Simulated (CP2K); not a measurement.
# CH9AlSi2 (SMILES [AlH2][SiH2]C[SiH3]): GFN2-xTB

Aim: the energy difference between two shapes of CH9AlSi2 at GFN2-xTB, from 2 runs. 

Program for the calculation: CP2K 2026.2.

3 further runs of the same task are left out: 1 that didn't finish, 2 set aside as unsound or not needed.

**1. The molecule**

CH9AlSi2: 13 atoms, total charge 0, spin state singlet. SMILES: `[AlH2][SiH2]C[SiH3]`. The shape comes from a force field and isn't a relaxed structure. This is one conformer, not always the lowest.

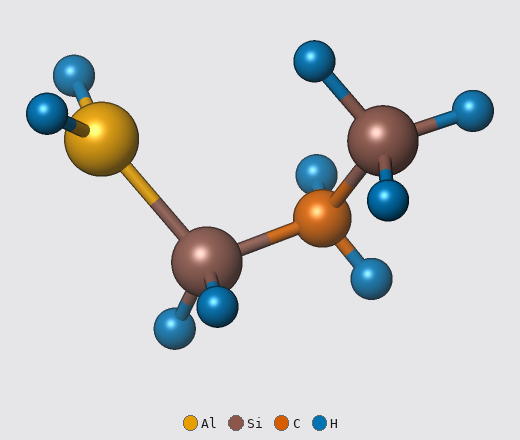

Viewed from a chosen angle; aluminium amber, silicon brown, carbon orange, hydrogen blue.

**2. The energy at GFN2-xTB**

Contents of qs.inp:

```
&GLOBAL
   PROJECT qs
   RUN_TYPE ENERGY
   PRINT_LEVEL MEDIUM
&END GLOBAL

&FORCE_EVAL
   METHOD Quickstep
   &DFT
      ! Quickstep
      &QS
         METHOD XTB
         EPS_DEFAULT 1.0E-10
         &XTB
            GFN_TYPE TBLITE
            &TBLITE
               METHOD GFN2
            &END TBLITE
            CHECK_ATOMIC_CHARGES F
         &END XTB
      &END QS
      &POISSON
         PERIODIC NONE
         POISSON_SOLVER ANALYTIC
      &END POISSON
      &SCF
         SCF_GUESS ATOMIC
         EPS_SCF 1.0E-06
         MAX_SCF 150
         ADDED_MOS 4
         &DIAGONALIZATION
            ALGORITHM STANDARD
         &END DIAGONALIZATION
         &MIXING
            METHOD DIRECT_P_MIXING
            ALPHA 0.4
         &END MIXING
         &SMEAR ON
            METHOD FERMI_DIRAC
            ELECTRONIC_TEMPERATURE [K] 300
         &END SMEAR
      &END SCF
      ! extra output
      &PRINT
         &MOMENTS
            PERIODIC F
            REFERENCE COM
            MAX_MOMENT 1
         &END MOMENTS
         &MO ON
            ENERGIES T
            OCCUPATION_NUMBERS T
            NDIGITS 6
            &EACH
               QS_SCF 0
            &END EACH
            ADD_LAST NUMERIC
         &END MO
         &HIRSHFELD OFF
         &END HIRSHFELD
      &END PRINT
   &END DFT
   ! atoms, cell and kinds
   &SUBSYS
      ! box in angstrom
      &CELL
         ABC 21.5 20.5 20.2
         PERIODIC NONE
      &END CELL
      &COORD
         Al    -1.786800     1.428100    -0.569500
         Si    -1.146800    -0.700600     0.047500
         C      0.610100    -0.986500    -0.435400
         Si     1.841900     0.068400     0.639100
         H     -2.352200     2.490200     0.510600
         H     -1.761300     1.934700    -2.114000
         H     -1.281700    -0.873000     1.502800
         H     -1.947900    -1.657700    -0.662100
         H      0.796200    -0.710200    -1.447200
         H      0.892600    -2.056900    -0.243300
         H      1.548600    -0.279900     2.079600
         H      3.186300    -0.199600     0.294600
         H      1.421600     1.508200     0.412200
      &END COORD
      &TOPOLOGY
         &CENTER_COORDINATES
         &END CENTER_COORDINATES
      &END TOPOLOGY
   &END SUBSYS
&END FORCE_EVAL
```

The run is started by

```console
$ OMP_NUM_THREADS=1 cp2k.psmp -i qs.inp > qs.out 2>&1
```

The log of the run:

```text
CP2K| version string:                                       CP2K version 2026.2
[...]
 GLOBAL| Method name                                                        CP2K
[...]
 GLOBAL| Run type                                                         ENERGY
[...]
                             - Atoms:                                         13
[...]
                             - Spherical basis functions:                     40
[...]
 Number of electrons:                                                         24
[...]
  *** SCF run converged in    16 steps ***
[...]
  Fermi energy:                                                -0.25941487476396
[...]
 TB_DIPOLE| Moment [Debye]          1.13508139      -1.62165813       0.61159818
 TB_DIPOLE| Derivative [a.u.]       0.00000000       0.00000000       0.00000000
[...]
 ENERGY| Total FORCE_EVAL ( QS ) energy [hartree]            -11.206620044947810
[...]
```

It took 0.48 s on 1 thread of Arm Neoverse N1, shared host; peak memory 0.14 GiB.

**3. The distorted shape**

Contents of qs.inp:

```
&GLOBAL
   PROJECT qs
   RUN_TYPE ENERGY
   PRINT_LEVEL MEDIUM
&END
&FORCE_EVAL
   METHOD QS
   &DFT
      &QS
         METHOD XTB
         EPS_DEFAULT 1.0E-10
         &XTB
            GFN_TYPE TBLITE
            &TBLITE
               METHOD GFN2
            &END
            CHECK_ATOMIC_CHARGES F
         &END
      &END
      &POISSON
         PERIODIC NONE
         POISSON_SOLVER ANALYTIC
      &END
      &SCF
         SCF_GUESS ATOMIC
         EPS_SCF 1.0E-06
         MAX_SCF 150
         ADDED_MOS 4
         &DIAGONALIZATION
            ALGORITHM STANDARD
         &END
         &MIXING
            METHOD DIRECT_P_MIXING
            ALPHA 0.4
         &END
         &SMEAR ON
            METHOD FERMI_DIRAC
            ELECTRONIC_TEMPERATURE [K] 300
         &END
      &END
      ! extra output
      &PRINT
         &MOMENTS
            PERIODIC F
            REFERENCE COM
            MAX_MOMENT 1
         &END
         &MO ON
            ENERGIES T
            OCCUPATION_NUMBERS T
            NDIGITS 6
            &EACH
               QS_SCF 0
            &END
            ADD_LAST NUMERIC
         &END
         &HIRSHFELD OFF
         &END
      &END
   &END
   ! structure
   &SUBSYS
      &CELL
         ABC 21.5 20.5 20.2
         PERIODIC NONE
      &END
      &COORD
         Al    -1.760714     1.415384    -0.594313
         Si    -1.107574    -0.691645     0.031379
         C      0.598862    -0.972711    -0.422616
         Si     1.817253     0.034830     0.678078
         H     -2.367738     2.447594     0.571958
         H     -1.867370     1.967924    -2.094051
         H     -1.315829    -0.843931     1.555974
         H     -2.000140    -1.583797    -0.679783
         H      0.903201    -0.744077    -1.299313
         H      0.844706    -2.027352    -0.189678
         H      1.507634    -0.246737     2.080099
         H      3.098640    -0.255037     0.213279
         H      1.379531     1.445029     0.428257
      &END
      &TOPOLOGY
         &CENTER_COORDINATES
         &END
      &END
   &END
&END
```

The run is started by

```console
$ OMP_NUM_THREADS=1 cp2k.psmp -i qs.inp -o qs.out
```

The log of the run:

```text
CP2K| version string:                                       CP2K version 2026.2
[...]
 GLOBAL| Method name                                                        CP2K
[...]
 GLOBAL| Run type                                                         ENERGY
[...]
                             - Atoms:                                         13
[...]
                             - Spherical basis functions:                     40
[...]
 Number of electrons:                                                         24
[...]
  *** SCF run converged in    15 steps ***
[...]
  Fermi energy:                                                -0.25691360993542
[...]
 TB_DIPOLE| Moment [Debye]          1.93971981      -1.78462984       0.44741278
 TB_DIPOLE| Derivative [a.u.]       0.00000000       0.00000000       0.00000000
[...]
 ENERGY| Total FORCE_EVAL ( QS ) energy [hartree]            -11.182202134113172
[...]
```

Wall time 0.48 s (1 thread of Arm Neoverse N1, shared host); peak memory 0.14 GiB.

**4. What came out**

Level: GFN2-xTB.

```
                                                  quantity         value
                                 first shape: total energy  -11.20662 Eh
    first shape: dipole moment (from atomic charges alone)        2.07 D
                                  first shape: HOMO energy      -9.57 eV
                                  first shape: LUMO energy      -6.16 eV
                                first shape: HOMO–LUMO gap       3.40 eV
                             distorted shape: total energy  -11.18220 Eh
distorted shape: dipole moment (from atomic charges alone)        2.67 D
                              distorted shape: HOMO energy      -9.44 eV
                              distorted shape: LUMO energy      -6.09 eV
                            distorted shape: HOMO–LUMO gap       3.35 eV
                    energy change with the atoms displaced      0.664 eV
```

In words: With the atoms displaced the energy rises by 0.66 eV (15.3 kcal/mol). The first shape isn't relaxed at this level, so the change isn't measured from a minimum. The dipole (first shape) comes from point charges on the atoms alone, without atomic dipoles, so it is partial. The dipole (distorted shape) comes from point charges on the atoms alone, without atomic dipoles, so it is partial.
